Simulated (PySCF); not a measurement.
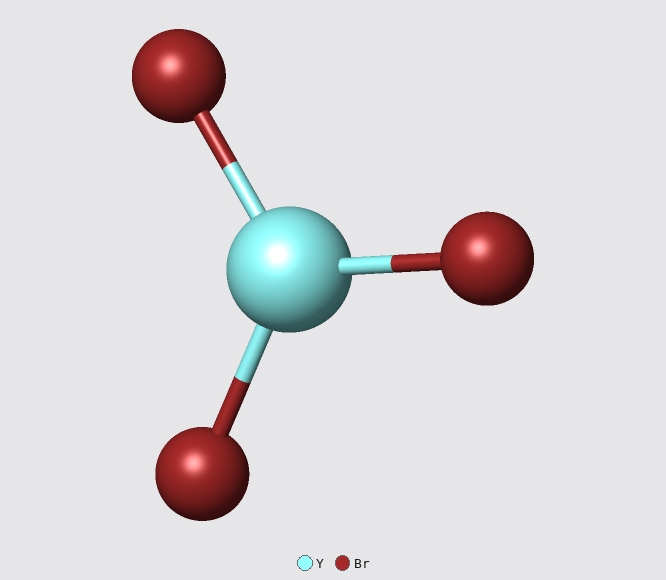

A ball-and-stick model of a molecule.

Charge 0, singlet.

**Give the formula.**

YBr3, 4 atoms: 1 yttrium and 3 bromine.

**How many sets of symmetry-equivalent atoms are there?**

2: 1 Y, 3 Br.

**Count the bonded pairs by element.**

3 Br–Y. Sticks follow a distance rule.

The parts below concern this one geometry. Atoms keep their numbers from picture to picture. The computed structure is the end point of a B3LYP/def2-SVP with core potentials optimisation.

## Electronic properties

Method: RKS-based B3LYP, Y def2-SVP with ECP28, Br def2-SVP; scalar-relativistic core potentials; density fitting (PySCF 2.14.0).

**What is the mean static polarisability?**

87.2 bohr³.

**What is the harmonic zero-point energy?**

5.6 kJ/mol.

**What is the HOMO energy (Kohn–Sham orbital)?**

−8.12 eV.

**What is the HOMO–LUMO gap?**

4.80 eV.

## Vibrations

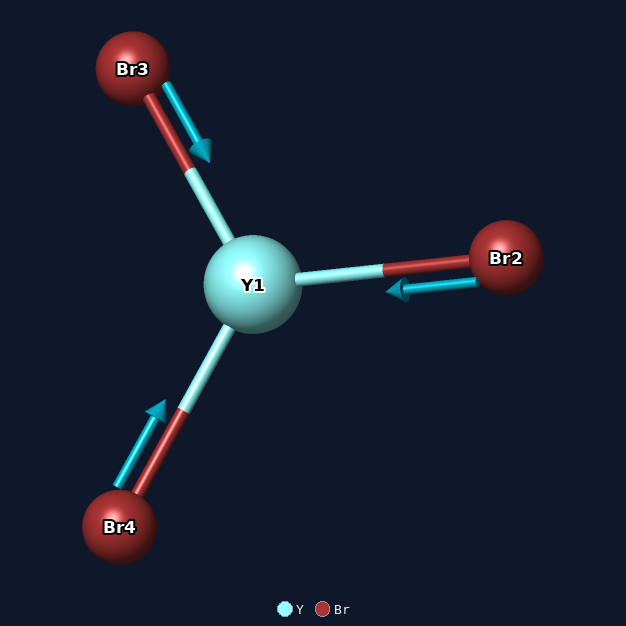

The arrows show one normal mode. Harmonic vibrations computed with RKS-based B3LYP, Y def2-SVP with ECP28, Br def2-SVP; scalar-relativistic core potentials; density fitting (PySCF 2.14.0) at a stationary point of the same level.

**What kind of motion is it?**

Mostly in-phase stretching of 3 Y–Br bonds.

**At what wavenumber does it lie?**

202 cm⁻¹, infrared intensity 0.0 km/mol; it is mode 4 of 6 counted from the lowest.

## Charges

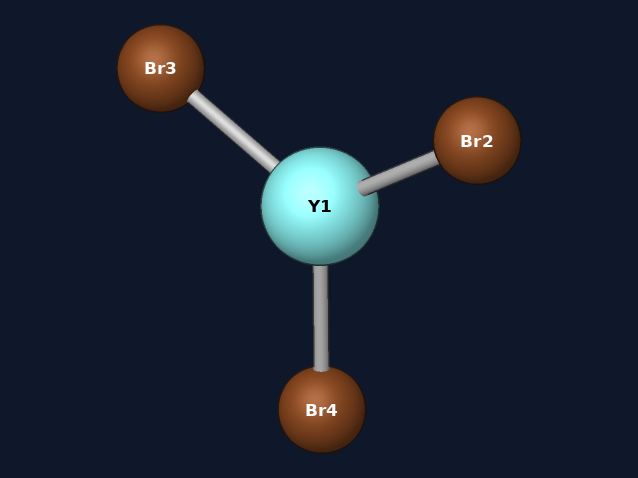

The questions are on Mulliken charges. Method: RKS-based B3LYP, Y def2-SVP with ECP28, Br def2-SVP; scalar-relativistic core potentials; density fitting (PySCF 2.14.0).

List the Mulliken charges.

```tsv
atom	value (e)
Y1	0.84
Br2	−0.28
Br3	−0.28
Br4	−0.28
```

Mulliken values depend strongly on the basis set and can even reverse the polarity of a bond. The search tried a few shapes and spins; others may lie lower.

Timing: the PySCF run behind this (4 atoms in its input) took 60 s on 4 threads (processor not recorded).
